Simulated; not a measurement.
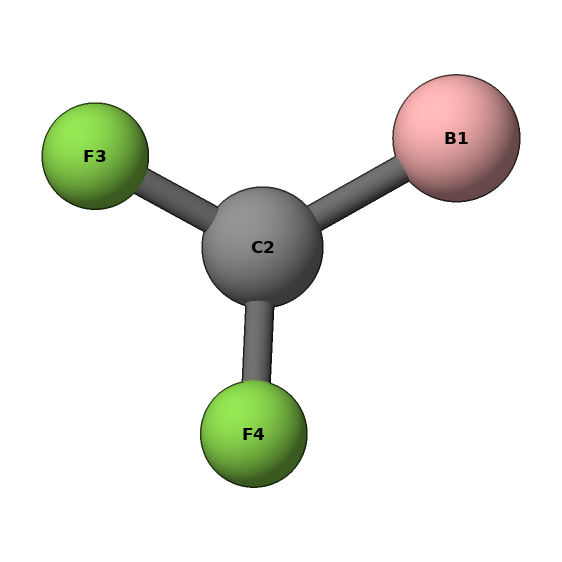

The questions are on Mulliken charges. Charge 0, doublet. The geometry was computed by an optimisation with PBE-D4/def2-SVP. No frequency run is at hand to confirm it as a minimum. Method: UKS PBE-D4/def2-SVP.

Give the Mulliken charges atom by atom.

| atom | value (e) |
| --- | --- |
| B1 | −0.12 |
| C2 | 0.33 |
| F3 | −0.10 |
| F4 | −0.10 |

Mulliken values depend strongly on the basis set and can even reverse the polarity of a bond.

Run time: the run behind this (4 atoms in its input) took 17 s of wall time on 2 threads of Arm Neoverse V2. The host was shared with other jobs. The program was a development build.
